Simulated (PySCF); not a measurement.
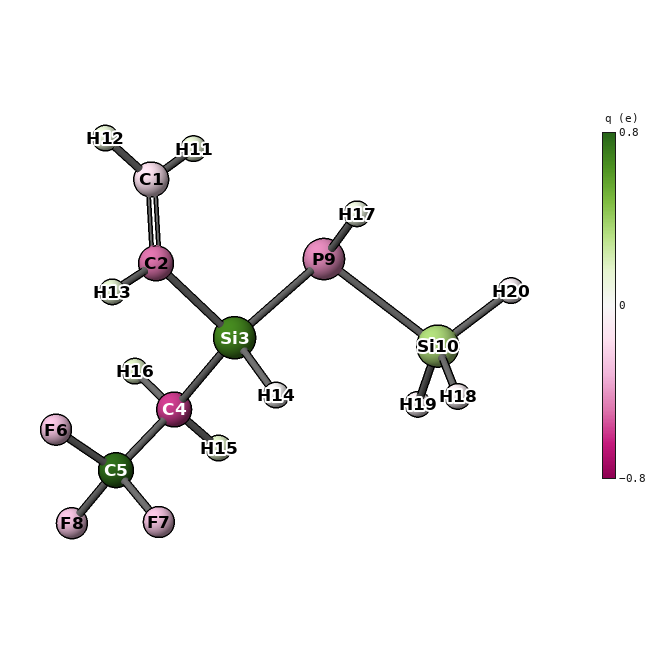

Atoms are coloured by their Mulliken charges. Computed geometry: GFN2-xTB optimisation. No frequency run is at hand to confirm it as a minimum. Method: PBE0/pcSseg-1, gas phase (PySCF 2.14.0).

Q: Which atom carries the highest charge (most positive or least negative)?

A: C5 (0.76 e).

Q: And the lowest?

A: C4 (−0.58 e).

Give the Mulliken charges atom by atom.

```json
{"atom": "C1", "value (e)": "−0.15"}
{"atom": "C2", "value (e)": "−0.49"}
{"atom": "Si3", "value (e)": "0.67"}
{"atom": "C4", "value (e)": "−0.58"}
{"atom": "C5", "value (e)": "0.76"}
{"atom": "F6", "value (e)": "−0.27"}
{"atom": "F7", "value (e)": "−0.27"}
{"atom": "F8", "value (e)": "−0.27"}
{"atom": "P9", "value (e)": "−0.43"}
{"atom": "Si10", "value (e)": "0.35"}
{"atom": "H11", "value (e)": "0.14"}
{"atom": "H12", "value (e)": "0.13"}
{"atom": "H13", "value (e)": "0.14"}
{"atom": "H14", "value (e)": "−0.01"}
{"atom": "H15", "value (e)": "0.17"}
{"atom": "H16", "value (e)": "0.18"}
{"atom": "H17", "value (e)": "0.09"}
{"atom": "H18", "value (e)": "−0.05"}
{"atom": "H19", "value (e)": "−0.05"}
{"atom": "H20", "value (e)": "−0.05"}
```

Mulliken values depend strongly on the basis set and can even reverse the polarity of a bond. The geometry is semi-empirical. Around P, Si such bond lengths and angles can be off by a tenth of an ångström or more and by several degrees, and values that hang on the shape move with them.

Time and hardware: the PBE0/pcSseg-1 NMR shielding run behind this (20 atoms in its input) needed 41 s on one thread of Intel Xeon 6975P-C, with a peak memory of 1.1 GiB. The host was shared, so the time is rough.
